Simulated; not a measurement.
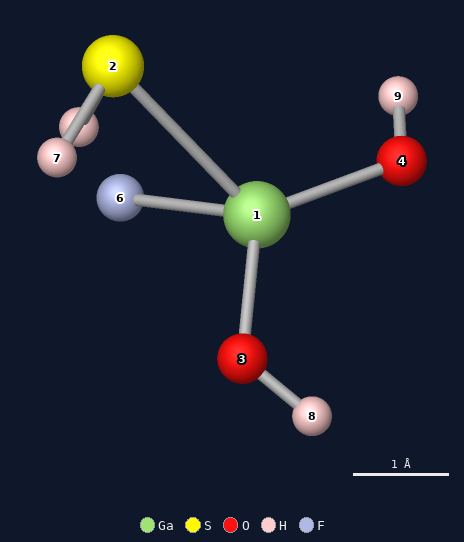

*The starting structure (ball-and-stick view, seen at a tilt; atoms are numbered from 1 in the order of the input). Sticks mark near contacts.*

Bond lengths as drawn: F–Ga 1.93 Å, Ga–O 1.76 to 1.77 Å, Ga–S 2.39 Å, H–O 0.95 Å and H–S 1.34 to 1.59 Å.

**Molecular dynamics of GaH₄SO₂F (part 1 of 3)**

The run: molecular dynamics of GaH₄SO₂F. Method and program: RKS BHLYP-D4/def2-SVP.

It belongs to a series of runs on one base structure; here: dynamics from the highest image of the converged band. Figures and captions count atoms from 1; the log counts them from 0 in places.

The input
```yaml
crystal:
  periodic: [false, false, false]
  atoms:
    - { symbol: Ga, position_ang: [0.196156, -0.284513, 0.251083] }
    - { symbol: S, position_ang: [0.151585, 1.45879, -1.386473] }
    - { symbol: O, position_ang: [-0.138645, 0.458693, 1.81683] }
    - { symbol: O, position_ang: [1.288323, -1.655195, 0.046473] }
    - { symbol: H, position_ang: [-1.062039, 0.437451, -1.308923] }
    - { symbol: F, position_ang: [-1.445194, -0.563283, -0.729969] }
    - { symbol: H, position_ang: [-0.364796, 2.333974, -0.508046] }
    - { symbol: H, position_ang: [0.139899, -0.034222, 2.584333] }
    - { symbol: H, position_ang: [1.23451, -2.151797, -0.765208] }
basis:
  gaussian: { orbitals: def2-SVP }
hamiltonian:
  xc: { name: BHLYP }
  dispersion: d4
md:
  timestep: 0.5
  n_steps: 200
  ensemble: nve
  temperature: 300.0
  initial_velocities: maxwell_boltzmann
  seed: 7234
```

Launch command:
```bash
dft run input.yaml --threads 2 --pin off --max-ram 3072MiB --backend cpu --events-out ev --progress --plain --runs-dir out
```

What the program printed
```
Engine: dft, aarch64-unknown-linux-gnu
Functional definition: BHLYP
  parameter a = 0.5
  exchange = (1 - a)*b88_x + a*exact_x
  correlation = lyp_c
1145 factors; integrals over basis functions are off by at most 2.9e-4 eV
mean field evaluation 1: about -70064.5269 eV, gradient 6.8e1 eV
mean field evaluation 2: about -70059.5906 eV, gradient 8.7e1 eV
mean field evaluation 4: about -70072.5999 eV, gradient 2.1e0 eV
mean field evaluation 8: about -70072.6058 eV, gradient 3.6e-2 eV
mean field evaluation 16: about -70072.6059 eV, gradient 2.9e-5 eV
mean field -70072.60585096 eV, -2575.1207681048 hartree, gradient 2.9e-5 eV, S^2 0.000000; 0 other end points of the search recorded, 0 dependent functions left out
the calculation of the forces begins
reference -70072.60601477 eV, -2575.1207741246 hartree; 38, 38 occupied and 74, 74 virtual orbitals, 1145 factors
md step     0: t =     0.00 fs  T =   300.0 K  F+E_penalty+E_count = -70072.87938469 eV  E_kin = 0.271446 eV  conserved = -70072.60793869 eV  (26 SCF iters)
these checks for a lower state are left out or cut short: starts, cluster_reference, orbital_swaps, neighbouring_geometries, increment
1145 factors; integrals over basis functions are off by at most 2.9e-4 eV
mean field -70072.60081123 eV, -2575.1205828981 hartree, gradient 6.5e-5 eV, S^2 0.000000; 0 other end points of the search recorded, 0 dependent functions left out
the calculation of the forces begins
reference -70072.60097501 eV, -2575.1205889166 hartree; 38, 38 occupied and 74, 74 virtual orbitals, 1145 factors
md step     1: t =     0.50 fs  T =   294.6 K  F+E_penalty+E_count = -70072.87432121 eV  E_kin = 0.266520 eV  conserved = -70072.60780167 eV  (26 SCF iters, 3 dispersion substeps)
[... from here on the SCF iterations and repeated set-up lines of each step are left out, up to the last step ...]
md step     2: t =     1.00 fs  T =   280.8 K  F+E_penalty+E_count = -70072.86149639 eV  E_kin = 0.254111 eV  conserved = -70072.60738494 eV  (26 SCF iters, 3 dispersion substeps)
md step     3: t =     1.50 fs  T =   265.8 K  F+E_penalty+E_count = -70072.84738424 eV  E_kin = 0.240458 eV  conserved = -70072.60692650 eV  (26 SCF iters, 3 dispersion substeps)
md step     4: t =     2.00 fs  T =   256.7 K  F+E_penalty+E_count = -70072.83898304 eV  E_kin = 0.232250 eV  conserved = -70072.60673287 eV  (26 SCF iters, 3 dispersion substeps)
md step     5: t =     2.50 fs  T =   256.7 K  F+E_penalty+E_count = -70072.83922771 eV  E_kin = 0.232291 eV  conserved = -70072.60693675 eV  (26 SCF iters, 3 dispersion substeps)
md step     6: t =     3.00 fs  T =   262.6 K  F+E_penalty+E_count = -70072.84502664 eV  E_kin = 0.237646 eV  conserved = -70072.60738113 eV  (26 SCF iters, 3 dispersion substeps)
md step     7: t =     3.50 fs  T =   267.3 K  F+E_penalty+E_count = -70072.84957869 eV  E_kin = 0.241820 eV  conserved = -70072.60775898 eV  (26 SCF iters, 3 dispersion substeps)
md step     8: t =     4.00 fs  T =   264.3 K  F+E_penalty+E_count = -70072.84697585 eV  E_kin = 0.239123 eV  conserved = -70072.60785248 eV  (26 SCF iters, 3 dispersion substeps)
md step     9: t =     4.50 fs  T =   251.9 K  F+E_penalty+E_count = -70072.83558558 eV  E_kin = 0.227937 eV  conserved = -70072.60764875 eV  (26 SCF iters, 3 dispersion substeps)
md step    10: t =     5.00 fs  T =   233.3 K  F+E_penalty+E_count = -70072.81839137 eV  E_kin = 0.211103 eV  conserved = -70072.60728790 eV  (26 SCF iters, 3 dispersion substeps)
md step    11: t =     5.50 fs  T =   214.4 K  F+E_penalty+E_count = -70072.80091734 eV  E_kin = 0.193965 eV  conserved = -70072.60695225 eV  (26 SCF iters, 3 dispersion substeps)
md step    12: t =     6.00 fs  T =   200.7 K  F+E_penalty+E_count = -70072.78839306 eV  E_kin = 0.181611 eV  conserved = -70072.60678180 eV  (26 SCF iters, 3 dispersion substeps)
md step    13: t =     6.50 fs  T =   195.2 K  F+E_penalty+E_count = -70072.78350370 eV  E_kin = 0.176664 eV  conserved = -70072.60683926 eV  (26 SCF iters, 3 dispersion substeps)
md step    14: t =     7.00 fs  T =   197.0 K  F+E_penalty+E_count = -70072.78537232 eV  E_kin = 0.178273 eV  conserved = -70072.60709888 eV  (26 SCF iters, 3 dispersion substeps)
md step    15: t =     7.50 fs  T =   201.7 K  F+E_penalty+E_count = -70072.78997218 eV  E_kin = 0.182520 eV  conserved = -70072.60745186 eV  (26 SCF iters, 3 dispersion substeps)
md step    16: t =     8.00 fs  T =   203.5 K  F+E_penalty+E_count = -70072.79188944 eV  E_kin = 0.184162 eV  conserved = -70072.60772786 eV  (26 SCF iters, 3 dispersion substeps)
md step    17: t =     8.50 fs  T =   198.1 K  F+E_penalty+E_count = -70072.78701136 eV  E_kin = 0.179253 eV  conserved = -70072.60775822 eV  (26 SCF iters, 3 dispersion substeps)
md step    18: t =     9.00 fs  T =   185.2 K  F+E_penalty+E_count = -70072.77508366 eV  E_kin = 0.167601 eV  conserved = -70072.60748220 eV  (26 SCF iters, 3 dispersion substeps)
md step    19: t =     9.50 fs  T =   169.6 K  F+E_penalty+E_count = -70072.76051256 eV  E_kin = 0.153478 eV  conserved = -70072.60703500 eV  (27 SCF iters, 3 dispersion substeps)
md step    20: t =    10.00 fs  T =   158.6 K  F+E_penalty+E_count = -70072.75019280 eV  E_kin = 0.143487 eV  conserved = -70072.60670579 eV  (26 SCF iters, 3 dispersion substeps)
md step    21: t =    10.50 fs  T =   157.4 K  F+E_penalty+E_count = -70072.74912951 eV  E_kin = 0.142398 eV  conserved = -70072.60673124 eV  (26 SCF iters, 3 dispersion substeps)
md step    22: t =    11.00 fs  T =   165.6 K  F+E_penalty+E_count = -70072.75692550 eV  E_kin = 0.149833 eV  conserved = -70072.60709242 eV  (26 SCF iters, 3 dispersion substeps)
md step    23: t =    11.50 fs  T =   177.4 K  F+E_penalty+E_count = -70072.76806777 eV  E_kin = 0.160539 eV  conserved = -70072.60752916 eV  (26 SCF iters, 3 dispersion substeps)
md step    24: t =    12.00 fs  T =   185.7 K  F+E_penalty+E_count = -70072.77580030 eV  E_kin = 0.168043 eV  conserved = -70072.60775756 eV  (26 SCF iters, 3 dispersion substeps)
md step    25: t =    12.50 fs  T =   186.5 K  F+E_penalty+E_count = -70072.77643825 eV  E_kin = 0.168773 eV  conserved = -70072.60766497 eV  (26 SCF iters, 3 dispersion substeps)
md step    26: t =    13.00 fs  T =   181.1 K  F+E_penalty+E_count = -70072.77120971 eV  E_kin = 0.163876 eV  conserved = -70072.60733327 eV  (26 SCF iters, 3 dispersion substeps)
md step    27: t =    13.50 fs  T =   174.8 K  F+E_penalty+E_count = -70072.76512568 eV  E_kin = 0.158183 eV  conserved = -70072.60694246 eV  (26 SCF iters, 3 dispersion substeps)
md step    28: t =    14.00 fs  T =   174.1 K  F+E_penalty+E_count = -70072.76423066 eV  E_kin = 0.157564 eV  conserved = -70072.60666704 eV  (26 SCF iters, 3 dispersion substeps)
md step    29: t =    14.50 fs  T =   183.7 K  F+E_penalty+E_count = -70072.77284539 eV  E_kin = 0.166229 eV  conserved = -70072.60661662 eV  (26 SCF iters, 3 dispersion substeps)
md step    30: t =    15.00 fs  T =   204.4 K  F+E_penalty+E_count = -70072.79180378 eV  E_kin = 0.184990 eV  conserved = -70072.60681337 eV  (26 SCF iters, 3 dispersion substeps)
md step    31: t =    15.50 fs  T =   233.1 K  F+E_penalty+E_count = -70072.81808955 eV  E_kin = 0.210897 eV  conserved = -70072.60719211 eV  (26 SCF iters, 3 dispersion substeps)
md step    32: t =    16.00 fs  T =   263.4 K  F+E_penalty+E_count = -70072.84592111 eV  E_kin = 0.238314 eV  conserved = -70072.60760761 eV  (26 SCF iters, 3 dispersion substeps)
md step    33: t =    16.50 fs  T =   288.7 K  F+E_penalty+E_count = -70072.86908277 eV  E_kin = 0.261207 eV  conserved = -70072.60787555 eV  (26 SCF iters, 3 dispersion substeps)
md step    34: t =    17.00 fs  T =   305.0 K  F+E_penalty+E_count = -70072.88379749 eV  E_kin = 0.275940 eV  conserved = -70072.60785792 eV  (26 SCF iters, 3 dispersion substeps)
md step    35: t =    17.50 fs  T =   313.0 K  F+E_penalty+E_count = -70072.89076830 eV  E_kin = 0.283198 eV  conserved = -70072.60757068 eV  (32 SCF iters, 3 dispersion substeps)
md step    36: t =    18.00 fs  T =   317.8 K  F+E_penalty+E_count = -70072.89479407 eV  E_kin = 0.287572 eV  conserved = -70072.60722228 eV  (32 SCF iters, 3 dispersion substeps)
md step    37: t =    18.50 fs  T =   325.4 K  F+E_penalty+E_count = -70072.90154174 eV  E_kin = 0.294459 eV  conserved = -70072.60708230 eV  (32 SCF iters, 3 dispersion substeps)
md step    38: t =    19.00 fs  T =   338.5 K  F+E_penalty+E_count = -70072.91348987 eV  E_kin = 0.306237 eV  conserved = -70072.60725306 eV  (31 SCF iters, 3 dispersion substeps)
md step    39: t =    19.50 fs  T =   354.6 K  F+E_penalty+E_count = -70072.92838250 eV  E_kin = 0.320812 eV  conserved = -70072.60757058 eV  (29 SCF iters, 3 dispersion substeps)
md step    40: t =    20.00 fs  T =   369.0 K  F+E_penalty+E_count = -70072.94160237 eV  E_kin = 0.333844 eV  conserved = -70072.60775839 eV  (32 SCF iters, 3 dispersion substeps)
md step    41: t =    20.50 fs  T =   378.6 K  F+E_penalty+E_count = -70072.95026344 eV  E_kin = 0.342593 eV  conserved = -70072.60767086 eV  (33 SCF iters, 3 dispersion substeps)
md step    42: t =    21.00 fs  T =   384.7 K  F+E_penalty+E_count = -70072.95550434 eV  E_kin = 0.348121 eV  conserved = -70072.60738309 eV  (32 SCF iters, 3 dispersion substeps)
md step    43: t =    21.50 fs  T =   391.7 K  F+E_penalty+E_count = -70072.96153659 eV  E_kin = 0.354442 eV  conserved = -70072.60709505 eV  (32 SCF iters, 3 dispersion substeps)
md step    44: t =    22.00 fs  T =   404.2 K  F+E_penalty+E_count = -70072.97272513 eV  E_kin = 0.365744 eV  conserved = -70072.60698099 eV  (33 SCF iters, 3 dispersion substeps)
md step    45: t =    22.50 fs  T =   424.2 K  F+E_penalty+E_count = -70072.99089891 eV  E_kin = 0.383792 eV  conserved = -70072.60710673 eV  (32 SCF iters, 3 dispersion substeps)
md step    46: t =    23.00 fs  T =   449.6 K  F+E_penalty+E_count = -70073.01422025 eV  E_kin = 0.406788 eV  conserved = -70072.60743234 eV  (32 SCF iters, 3 dispersion substeps)
md step    47: t =    23.50 fs  T =   475.1 K  F+E_penalty+E_count = -70073.03770532 eV  E_kin = 0.429854 eV  conserved = -70072.60785138 eV  (32 SCF iters, 3 dispersion substeps)
md step    48: t =    24.00 fs  T =   493.7 K  F+E_penalty+E_count = -70073.05488441 eV  E_kin = 0.446665 eV  conserved = -70072.60821971 eV  (32 SCF iters, 3 dispersion substeps)
md step    49: t =    24.50 fs  T =   499.3 K  F+E_penalty+E_count = -70073.06012443 eV  E_kin = 0.451745 eV  conserved = -70072.60837916 eV  (32 SCF iters, 3 dispersion substeps)
md step    50: t =    25.00 fs  T =   489.6 K  F+E_penalty+E_count = -70073.05116562 eV  E_kin = 0.442962 eV  conserved = -70072.60820333 eV  (32 SCF iters, 3 dispersion substeps)
md step    51: t =    25.50 fs  T =   467.9 K  F+E_penalty+E_count = -70073.03103770 eV  E_kin = 0.423349 eV  conserved = -70072.60768823 eV  (32 SCF iters, 3 dispersion substeps)
md step    52: t =    26.00 fs  T =   443.1 K  F+E_penalty+E_count = -70073.00797148 eV  E_kin = 0.400944 eV  conserved = -70072.60702735 eV  (32 SCF iters, 3 dispersion substeps)
md step    53: t =    26.50 fs  T =   426.3 K  F+E_penalty+E_count = -70072.99230465 eV  E_kin = 0.385750 eV  conserved = -70072.60655482 eV  (32 SCF iters, 3 dispersion substeps)
md step    54: t =    27.00 fs  T =   425.3 K  F+E_penalty+E_count = -70072.99138442 eV  E_kin = 0.384858 eV  conserved = -70072.60652681 eV  (33 SCF iters, 3 dispersion substeps)
md step    55: t =    27.50 fs  T =   440.8 K  F+E_penalty+E_count = -70073.00573149 eV  E_kin = 0.398814 eV  conserved = -70072.60691786 eV  (32 SCF iters, 3 dispersion substeps)
md step    56: t =    28.00 fs  T =   466.3 K  F+E_penalty+E_count = -70073.02939976 eV  E_kin = 0.421949 eV  conserved = -70072.60745090 eV  (32 SCF iters, 3 dispersion substeps)
md step    57: t =    28.50 fs  T =   493.2 K  F+E_penalty+E_count = -70073.05409524 eV  E_kin = 0.446264 eV  conserved = -70072.60783097 eV  (32 SCF iters, 3 dispersion substeps)
md step    58: t =    29.00 fs  T =   514.7 K  F+E_penalty+E_count = -70073.07368760 eV  E_kin = 0.465750 eV  conserved = -70072.60793732 eV  (29 SCF iters, 3 dispersion substeps)
md step    59: t =    29.50 fs  T =   528.7 K  F+E_penalty+E_count = -70073.08621460 eV  E_kin = 0.478380 eV  conserved = -70072.60783480 eV  (32 SCF iters, 3 dispersion substeps)
md step    60: t =    30.00 fs  T =   536.5 K  F+E_penalty+E_count = -70073.09305832 eV  E_kin = 0.485393 eV  conserved = -70072.60766549 eV  (32 SCF iters, 3 dispersion substeps)
md step    61: t =    30.50 fs  T =   540.7 K  F+E_penalty+E_count = -70073.09680901 eV  E_kin = 0.489264 eV  conserved = -70072.60754524 eV  (33 SCF iters, 3 dispersion substeps)
md step    62: t =    31.00 fs  T =   543.6 K  F+E_penalty+E_count = -70073.09941684 eV  E_kin = 0.491898 eV  conserved = -70072.60751852 eV  (32 SCF iters, 3 dispersion substeps)
md step    63: t =    31.50 fs  T =   545.8 K  F+E_penalty+E_count = -70073.10140767 eV  E_kin = 0.493843 eV  conserved = -70072.60756461 eV  (32 SCF iters, 3 dispersion substeps)
md step    64: t =    32.00 fs  T =   546.5 K  F+E_penalty+E_count = -70073.10214186 eV  E_kin = 0.494516 eV  conserved = -70072.60762586 eV  (32 SCF iters, 3 dispersion substeps)
md step    65: t =    32.50 fs  T =   544.9 K  F+E_penalty+E_count = -70073.10070846 eV  E_kin = 0.493071 eV  conserved = -70072.60763758 eV  (32 SCF iters, 3 dispersion substeps)
md step    66: t =    33.00 fs  T =   540.9 K  F+E_penalty+E_count = -70073.09701783 eV  E_kin = 0.489450 eV  conserved = -70072.60756759 eV  (32 SCF iters, 3 dispersion substeps)
md step    67: t =    33.50 fs  T =   536.2 K  F+E_penalty+E_count = -70073.09257421 eV  E_kin = 0.485207 eV  conserved = -70072.60736679 eV  (32 SCF iters, 3 dispersion substeps)
md step    68: t =    34.00 fs  T =   534.4 K  F+E_penalty+E_count = -70073.09068154 eV  E_kin = 0.483548 eV  conserved = -70072.60713329 eV  (32 SCF iters, 3 dispersion substeps)
md step    69: t =    34.50 fs  T =   539.3 K  F+E_penalty+E_count = -70073.09502956 eV  E_kin = 0.487990 eV  conserved = -70072.60703977 eV  (33 SCF iters, 3 dispersion substeps)
md step    70: t =    35.00 fs  T =   552.3 K  F+E_penalty+E_count = -70073.10701317 eV  E_kin = 0.499769 eV  conserved = -70072.60724445 eV  (32 SCF iters, 3 dispersion substeps)
md step    71: t =    35.50 fs  T =   569.9 K  F+E_penalty+E_count = -70073.12338300 eV  E_kin = 0.515661 eV  conserved = -70072.60772230 eV  (32 SCF iters, 3 dispersion substeps)
md step    72: t =    36.00 fs  T =   584.1 K  F+E_penalty+E_count = -70073.13669309 eV  E_kin = 0.528467 eV  conserved = -70072.60822636 eV  (32 SCF iters, 3 dispersion substeps)
md step    73: t =    36.50 fs  T =   586.4 K  F+E_penalty+E_count = -70073.13903105 eV  E_kin = 0.530569 eV  conserved = -70072.60846165 eV  (32 SCF iters, 3 dispersion substeps)
md step    74: t =    37.00 fs  T =   572.7 K  F+E_penalty+E_count = -70073.12651608 eV  E_kin = 0.518221 eV  conserved = -70072.60829480 eV  (33 SCF iters, 3 dispersion substeps)
md step    75: t =    37.50 fs  T =   545.6 K  F+E_penalty+E_count = -70073.10145238 eV  E_kin = 0.493641 eV  conserved = -70072.60781153 eV  (32 SCF iters, 3 dispersion substeps)
md step    76: t =    38.00 fs  T =   512.7 K  F+E_penalty+E_count = -70073.07114973 eV  E_kin = 0.463923 eV  conserved = -70072.60722648 eV  (32 SCF iters, 3 dispersion substeps)
md step    77: t =    38.50 fs  T =   484.0 K  F+E_penalty+E_count = -70073.04465954 eV  E_kin = 0.437900 eV  conserved = -70072.60675953 eV  (30 SCF iters, 3 dispersion substeps)
md step    78: t =    39.00 fs  T =   467.2 K  F+E_penalty+E_count = -70073.02929991 eV  E_kin = 0.422741 eV  conserved = -70072.60655901 eV  (33 SCF iters, 3 dispersion substeps)
md step    79: t =    39.50 fs  T =   465.9 K  F+E_penalty+E_count = -70073.02824313 eV  E_kin = 0.421568 eV  conserved = -70072.60667561 eV  (33 SCF iters, 3 dispersion substeps)
md step    80: t =    40.00 fs  T =   478.1 K  F+E_penalty+E_count = -70073.03967615 eV  E_kin = 0.432617 eV  conserved = -70072.60705921 eV  (33 SCF iters, 3 dispersion substeps)
md step    81: t =    40.50 fs  T =   497.4 K  F+E_penalty+E_count = -70073.05760920 eV  E_kin = 0.450040 eV  conserved = -70072.60756924 eV  (33 SCF iters, 3 dispersion substeps)
md step    82: t =    41.00 fs  T =   515.2 K  F+E_penalty+E_count = -70073.07415183 eV  E_kin = 0.466148 eV  conserved = -70072.60800377 eV  (33 SCF iters, 3 dispersion substeps)
md step    83: t =    41.50 fs  T =   524.4 K  F+E_penalty+E_count = -70073.08270518 eV  E_kin = 0.474533 eV  conserved = -70072.60817267 eV  (33 SCF iters, 3 dispersion substeps)
md step    84: t =    42.00 fs  T =   522.6 K  F+E_penalty+E_count = -70073.08087201 eV  E_kin = 0.472866 eV  conserved = -70072.60800635 eV  (33 SCF iters, 3 dispersion substeps)
md step    85: t =    42.50 fs  T =   512.6 K  F+E_penalty+E_count = -70073.07142571 eV  E_kin = 0.463795 eV  conserved = -70072.60763078 eV  (33 SCF iters, 3 dispersion substeps)
md step    86: t =    43.00 fs  T =   500.7 K  F+E_penalty+E_count = -70073.06032478 eV  E_kin = 0.453025 eV  conserved = -70072.60730011 eV  (33 SCF iters, 3 dispersion substeps)
md step    87: t =    43.50 fs  T =   492.5 K  F+E_penalty+E_count = -70073.05286393 eV  E_kin = 0.445667 eV  conserved = -70072.60719739 eV  (33 SCF iters, 3 dispersion substeps)
md step    88: t =    44.00 fs  T =   490.3 K  F+E_penalty+E_count = -70073.05090543 eV  E_kin = 0.443617 eV  conserved = -70072.60728871 eV  (33 SCF iters, 3 dispersion substeps)
md step    89: t =    44.50 fs  T =   492.8 K  F+E_penalty+E_count = -70073.05328165 eV  E_kin = 0.445883 eV  conserved = -70072.60739867 eV  (33 SCF iters, 3 dispersion substeps)
md step    90: t =    45.00 fs  T =   498.4 K  F+E_penalty+E_count = -70073.05833342 eV  E_kin = 0.450928 eV  conserved = -70072.60740576 eV  (33 SCF iters, 3 dispersion substeps)
md step    91: t =    45.50 fs  T =   506.7 K  F+E_penalty+E_count = -70073.06579771 eV  E_kin = 0.458467 eV  conserved = -70072.60733062 eV  (33 SCF iters, 3 dispersion substeps)
md step    92: t =    46.00 fs  T =   518.8 K  F+E_penalty+E_count = -70073.07664283 eV  E_kin = 0.469389 eV  conserved = -70072.60725402 eV  (33 SCF iters, 3 dispersion substeps)
md step    93: t =    46.50 fs  T =   535.5 K  F+E_penalty+E_count = -70073.09178635 eV  E_kin = 0.484517 eV  conserved = -70072.60726908 eV  (33 SCF iters, 3 dispersion substeps)
md step    94: t =    47.00 fs  T =   556.5 K  F+E_penalty+E_count = -70073.11092946 eV  E_kin = 0.503554 eV  conserved = -70072.60737595 eV  (33 SCF iters, 3 dispersion substeps)
md step    95: t =    47.50 fs  T =   579.9 K  F+E_penalty+E_count = -70073.13229486 eV  E_kin = 0.524738 eV  conserved = -70072.60755732 eV  (33 SCF iters, 3 dispersion substeps)
md step    96: t =    48.00 fs  T =   602.4 K  F+E_penalty+E_count = -70073.15283499 eV  E_kin = 0.545052 eV  conserved = -70072.60778309 eV  (29 SCF iters, 3 dispersion substeps)
md step    97: t =    48.50 fs  T =   619.8 K  F+E_penalty+E_count = -70073.16876806 eV  E_kin = 0.560770 eV  conserved = -70072.60799770 eV  (33 SCF iters, 3 dispersion substeps)
md step    98: t =    49.00 fs  T =   628.3 K  F+E_penalty+E_count = -70073.17656623 eV  E_kin = 0.568461 eV  conserved = -70072.60810548 eV  (33 SCF iters, 3 dispersion substeps)
md step    99: t =    49.50 fs  T =   626.1 K  F+E_penalty+E_count = -70073.17453727 eV  E_kin = 0.566545 eV  conserved = -70072.60799190 eV  (33 SCF iters, 3 dispersion substeps)
md step   100: t =    50.00 fs  T =   615.6 K  F+E_penalty+E_count = -70073.16456856 eV  E_kin = 0.556963 eV  conserved = -70072.60760540 eV  (33 SCF iters, 3 dispersion substeps)
```

Cost: the BHLYP-D4/def2-SVP dynamics run behind this (9 atoms in its input) needed 12 min of wall time on 2 threads of Arm Neoverse V1, with a peak memory of 0.28 GiB. The host was shared, and the program was a development build.
